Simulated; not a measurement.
Single-point calculation, with input and output: CH₆OSSi

The run: single-point calculation of CH₆OSSi, multiplicity 3. Method and program: UKS wB97/def2-TZVPPP.

The geometry comes from this level: PBE0-D4/def2-TZVP.

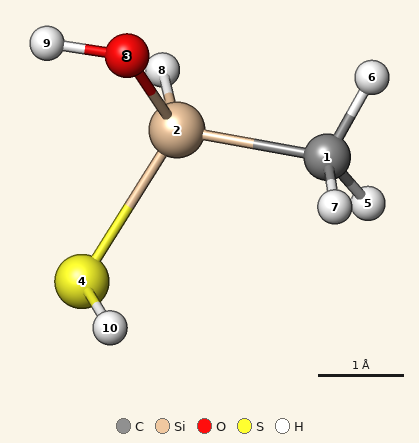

The structure as given in the input (ball-and-stick view, seen at a tilt; atoms are numbered from 1 in the order of the input). Bond lengths as drawn: C–H 1.09 Å, C–Si 1.85 Å, H–O 0.96 Å, H–S 1.34 Å, H–Si 1.49 Å, O–Si 1.65 Å and S–Si 2.14 Å.

## Input
```yaml
crystal:
  periodic: [false, false, false]
  atoms:
    - {symbol: C, position_ang: [-0.953409, 0.912915, -0.368439]}
    - {symbol: Si, position_ang: [-0.031711, -0.579071, 0.226523]}
    - {symbol: O, position_ang: [0.661082, -0.139145, 1.653423]}
    - {symbol: S, position_ang: [1.417168, -1.286259, -1.182570]}
    - {symbol: H, position_ang: [-1.481660, 0.692266, -1.297872]}
    - {symbol: H, position_ang: [-1.681638, 1.230231, 0.382151]}
    - {symbol: H, position_ang: [-0.267473, 1.743848, -0.548651]}
    - {symbol: H, position_ang: [-0.914792, -1.764534, 0.386845]}
    - {symbol: H, position_ang: [1.285072, -0.756357, 2.039201]}
    - {symbol: H, position_ang: [2.050562, -0.104994, -1.287811]}
basis:
  gaussian: {orbitals: def2-TZVPPP}
magnetization: {spin_polarized: true, initial_magnetization: 2}
hamiltonian: {xc: {name: wB97}}
output: {forces: true}
```

Command:
```bash
dft run in.yaml --threads 2 --pin off --events-out ev --progress --plain --max-ram 4352MiB
```

## Log
```
Error: [file] can't be read: No such file or directory (os error 2)
```

## What the run reported

| quantity | value |
| --- | --- |
| outcome | refused by the program |
| hardware | 2 threads of Arm Neoverse V2, 23 GiB of memory available, shared host |

## Diagnosis

This input holds a deliberate fault: basis. The program refused the input: “[file] can't be read: No such file or directory (os error 2)”

The run behind this (10 atoms in its input) lasted 0.05 s of wall time on 2 threads of Arm Neoverse V2. The machine was shared with other jobs. The program was a development build.
